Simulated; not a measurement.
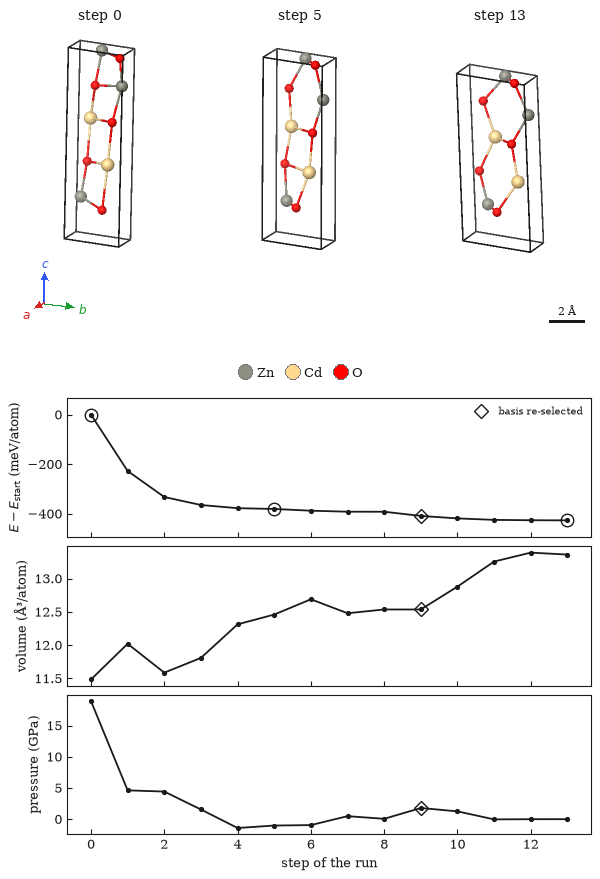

Frames of a relaxation of crystalline Zn₃Cd₂O₅ (a generated structure, set up in P1) (coarse preliminary run), marked on the history of the run. A ball-and-stick model of the cell of the calculation, reduced to other axes, seen slightly off an axis. Lengths and directions refer to the drawn axes.

Theory: DFT PBE, scalar-relativistic, plane waves, PAW.

Input file:
```yaml
crystal:
  lattice:
    - [0.0077567656, -3.2298765503, 0.0680331997]
    - [3.2480202851, -0.0077567656, -0.0401063998]
    - [-1.7648958354, 1.3864087201, 10.9396896784]
  atoms:
    - { symbol: Zn, position: [0.9341137045, 0.8989850595, 0.8103375493] }
    - { symbol: Zn, position: [0.4524632992, 0.5281181718, 0.0089014598] }
    - { symbol: Zn, position: [0.0762895924, 0.1411410918, 0.162861278] }
    - { symbol: Cd, position: [0.8253411601, 0.6464121278, 0.3878166892] }
    - { symbol: Cd, position: [0.3071238671, 0.294543578, 0.5947879759] }
    - { symbol: O, position: [0.8211405664, 0.8308310247, 0.6155261493] }
    - { symbol: O, position: [0.4182851634, 0.4347976225, 0.8411615482] }
    - { symbol: O, position: [0.0381142215, -0.0406972837, 0.0174602301] }
    - { symbol: O, position: [0.4971605035, 0.5993531051, 0.1986964667] }
    - { symbol: O, position: [0.1299679218, 0.1665155026, 0.3624506535] }
basis:
  ecutwfc: 420
kpoints:
  mp_grid: { grid: [6, 6, 6] }
hamiltonian:
  xc: pbe
scf:
  occupations: { method: gaussian, width: 0.2 }
  lower_state_search: "off"
output:
  forces: true
  stress: true
  eigenvalues: true
relax:
  adjacent_minimum: "off"
  f_tol: 0.025
  max_steps: 60
  cell: { stress_tol: 0.25 }
```

Command:
```bash
dft run input.yaml --threads 4 --pin off --max-ram 8192MiB --backend cpu --events-out ev --progress --plain --runs-dir out
```

What happens along the run?

The run was cut off at its time limit before the relaxation converged, so the last structure is only a point on the way. After 12 accepted moves (13 points after the start) the energy has fallen by 427 meV per atom. Largest force component: 8.5 eV/Å at the start, 0.0099 eV/Å at the end. The pressure goes from 18.90 to −0.01 GPa. At 1 point the geometry stayed and the basis and grid were re-selected for the new cell (energy shift of 17.0 meV per atom at most each time). The largest move relative to the cell is that of Cd4, 0.75 Å along [1 1 0]. By element the largest moves are Cd 0.75 Å, O 0.72 Å, Zn 0.52 Å. Cell: a 3.231 → 3.550 Å (+9.9 %), b 3.248 → 4.036 Å (+24.2 %), c 11.086 → 9.703 Å (−12.5 %), α 97.0° → 102.0°, β 95.9° → 100.5°, γ 90.3° → 90.1°. Volume +16.3 %. Near-neighbour distances that change, for instance: Cd4–O10 1.836 → 3.214 Å, Zn1–O7 2.210 → 3.564 Å, Zn3–O9 2.283 → 3.563 Å, Zn2–O8 2.307 → 3.564 Å. Bonds break, among them: Cd4–O10 (1.84 → 3.21 Å), Cd5–O6 (2.24 → 3.22 Å), Cd5–O6 (2.26 → 3.21 Å), Zn1–O7 (2.21 → 3.56 Å). Among the angles between lasting bonds that change: O7–Zn2–O9 176.9° → 113.3°, O6–Zn1–O8 178.4° → 126.3°, Zn1–O8–Zn3 163.4° → 116.7°. The space group (tolerance 0.01 Å) goes from P1 (No. 1) to Imm2 (No. 44). From step 0 to 5: O atoms move most (0.50 Å), volume +8.5 %, energy −381 meV per atom. From step 5 to 13: Cd4 moves most (0.32 Å), volume +7.2 %, energy −46.0 meV per atom.

| step | E − E(0), meV/atom | largest force component, eV/Å | pressure, GPa | volume, Å³/atom | note |
| --- | --- | --- | --- | --- | --- |
| 0 | 0.00 | 8.5033 | 18.90 | 11.484 |  |
| 1 | -227.36 | 4.7906 | 4.61 | 12.020 |  |
| 2 | -332.46 | 1.5643 | 4.42 | 11.586 |  |
| 3 | -364.79 | 0.3587 | 1.55 | 11.808 |  |
| 4 | -377.59 | 0.4352 | -1.42 | 12.312 |  |
| 5 | -380.73 | 0.6135 | -1.02 | 12.459 |  |
| 6 | -387.78 | 0.2703 | -0.95 | 12.688 |  |
| 7 | -391.80 | 0.0378 | 0.48 | 12.479 |  |
| 8 | -391.94 | 0.0106 | 0.06 | 12.535 |  |
| 9 | -408.91 | 0.0295 | 1.79 | 12.535 | same geometry, new basis |
| 10 | -418.81 | 0.1378 | 1.25 | 12.879 |  |
| 11 | -424.82 | 0.1325 | -0.04 | 13.255 |  |
| 12 | -426.27 | 0.0367 | -0.01 | 13.389 |  |
| 13 | -426.76 | 0.0099 | -0.01 | 13.360 |  |

Cost: the PBE cell relaxation behind this (10 atoms in its input) was stopped at its time limit after 9.7 min of wall time on 4 threads of Intel Xeon at 2.5 GHz (Skylake/Cascade Lake), with a peak memory of 1 GiB. The host was shared, so the time is rough. The program was a development build.
